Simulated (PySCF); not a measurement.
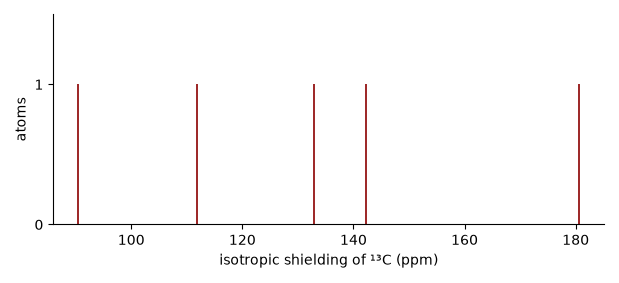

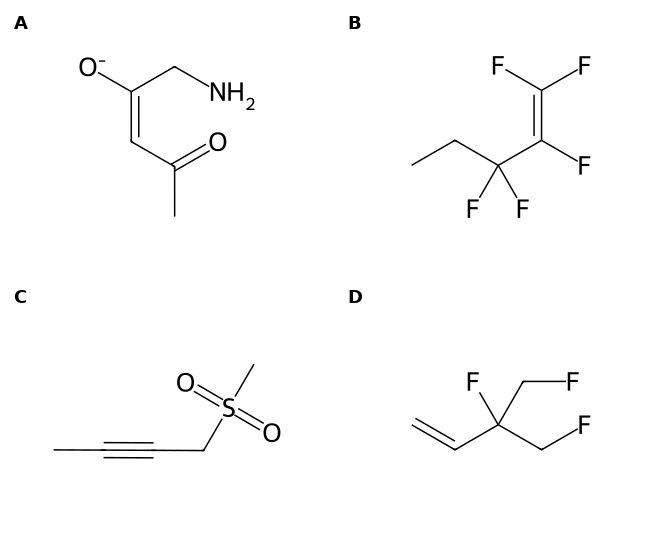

The sticks are computed shieldings of one of the molecules, for one fixed geometry (PBE0-D3(BJ)/def2-SVP) without averaging over rotations. Low shielding means a high chemical shift. Method: GIAO PBE0/pcSseg-1 NMR shielding, non-relativistic, IEF-PCM methanol (PySCF 2.14.0).

### Match the spectrum to a structure.

C, `CC#CCS(C)(=O)=O`. Its 5 C atoms give lines at 90.5, 111.8, 132.9, 142.3, 180.6 ppm.

Time and hardware: 4 timed runs behind this (PBE0/pcSseg-1 NMR shielding; inputs of 15 to 16 atoms) took 20 to 32 s of wall time each, on one thread (processor not recorded).
